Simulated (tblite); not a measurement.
# C₇H₁₀BF: relaxed scan

System: C₇H₁₀BF.
Method: GFN2-xTB relaxed scan under a harmonic restraint, gas phase (tblite 0.8.0).

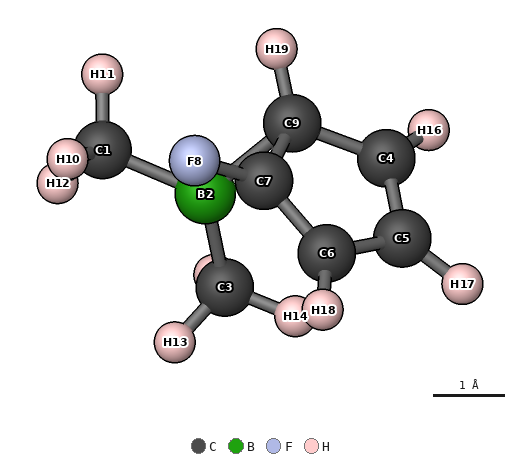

Fig. 1: The structure (ball-and-stick view, seen at a tilt; atoms are numbered from 1 in the order of the input).

### Results in brief

```csv
quantity,value
outcome,converged
hardware,"1 CPU thread, shared host"
wall time,2.5 s
peak memory,0.19 GiB
```

### Input
```
{"job": {"xc": "GFN2-xTB", "basis": "xTB", "coordinate": [["d", [1, 3], 1], ["d", [1, 5], -1]], "kind": "drive"}, "charge": 0, "multiplicity": 1}
C     -1.636184     1.590907    -0.312592
B     -0.720982     0.323429    -0.054871
C     -1.191976    -0.759471     0.993133
C      1.053835    -1.317542    -1.082475
C      1.744283    -1.409992     0.088713
C      1.785236    -0.139636     0.716039
C      1.145627     0.765759    -0.084840
F      1.221071     2.103425     0.042696
C      0.496525     0.031047    -1.180926
H     -1.190711     2.489354     0.113905
H     -1.780335     1.804260    -1.370414
H     -2.620803     1.487557     0.137813
H     -1.423591    -0.299733     1.953344
H     -0.480155    -1.560378     1.174771
H     -2.117044    -1.220999     0.647872
H      0.810468    -2.114194    -1.758976
H      2.203513    -2.293117     0.492511
H      2.302240     0.083485     1.631612
H      0.335250     0.491376    -2.143313
```

The first line tells a small driver script what to run in tblite; the rest is the geometry in Å.

Command:
```bash
OMP_NUM_THREADS=1 python <driver script> task.json out
```

### Output
```
point  coordinate     E/eV
  0      0.106     -707.21619
  1      0.296     -707.23760
  2      0.452     -707.26374
  3      0.608     -707.28128
  4      0.760     -707.27403
  5      0.920     -707.26913
  6      1.069     -707.23024
  7      1.220     -707.17494
```

Hardware used: one thread of Arm Neoverse V1. The machine was shared with other jobs.
